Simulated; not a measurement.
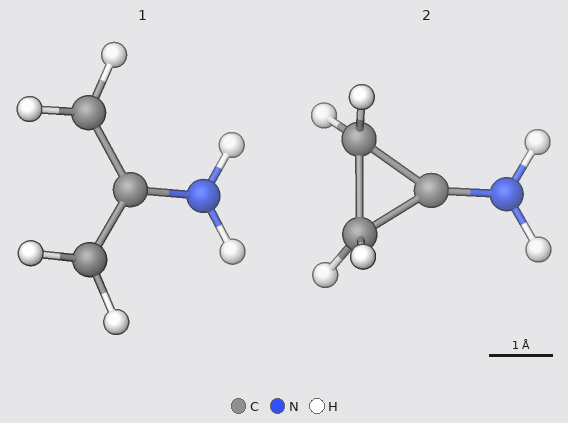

Two geometries of C$_{3}$H$_{6}$N (charge +1), drawn at one scale. One is the start of a relaxation, the other its converged end. Style: ball-and-stick. Shown at a tilt.

The calculation used RKS PBE0-D4/def2-TZVP. (force threshold 0.005 eV/Å; at most 200 steps)

Which geometry has the lower energy?

Answer. Structure 2 is the relaxed one. The largest moves after the best rigid fit, 1.58 Å, are those of H atoms. Largest moves by element: H 1.58 Å, C 0.47 Å, N 0.34 Å. Near-neighbour distances that change, for instance: C–C 2.374 → 1.537 Å, C–N 1.332 → 1.269 Å, C–C 1.405 → 1.436 Å, H–N 1.007 → 1.016 Å. New bonds form: C–C (2.37 → 1.54 Å). Among the angles between lasting bonds that change: C–C–C 115.3° → 64.7°, C–C–N 122.4° → 147.6°, C–C–H 121.2° → 117.7°. After 21 geometry steps the energy has fallen by 1.133 eV. The largest force component goes from 0.6 to 0.00043 eV/Å.

The PBE0-D4/def2-TZVP relaxation behind this (10 atoms in its input) took 57 s of wall time on 2 threads of Arm Neoverse V2. Command: `dft run in.yaml --threads 2 --pin off --events-out ev --progress --plain --max-ram 4352MiB`. The host was shared, and the program was a development build.
